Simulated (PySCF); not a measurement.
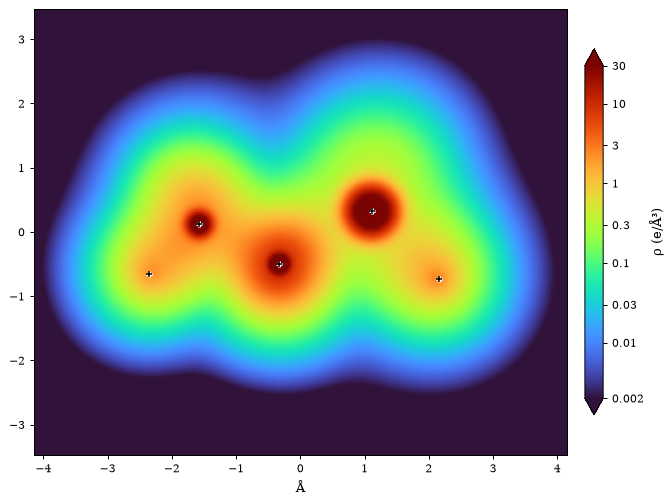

The electron density on a plane through atoms (crosses mark nuclei in the plane).

Method: B3LYP/def2-SVPD, SCF density, gas phase (PySCF).

Candidates:
A. C$_{2}$H$_{8}$O$_{2}$Si (SMILES CO[SiH2]OC)
B. C$_{5}$H$_{13}$N (SMILES CCNC(C)C)

Which candidate gave the map?

Answer. Candidate A: C$_{2}$H$_{8}$O$_{2}$Si on the plane of atoms O2, Si3 and H9, which holds C, O, Si and H. C–O (1.40 Å): the density is about 2.1 e/Å³ at the midpoint, with its minimum of 1.7 e/Å³ about 0.5 Å from C. Si–O (1.66 Å): ρ at the midpoint is about 1.1 e/Å³.

Of two timed runs behind this (TDDFT B3LYP/def2-SVPD), the shorter took 48 s of wall time and the longer 2.4 min, on one thread of Intel Xeon 6975P-C or Intel Xeon Platinum 8259CL. Shared hosts.
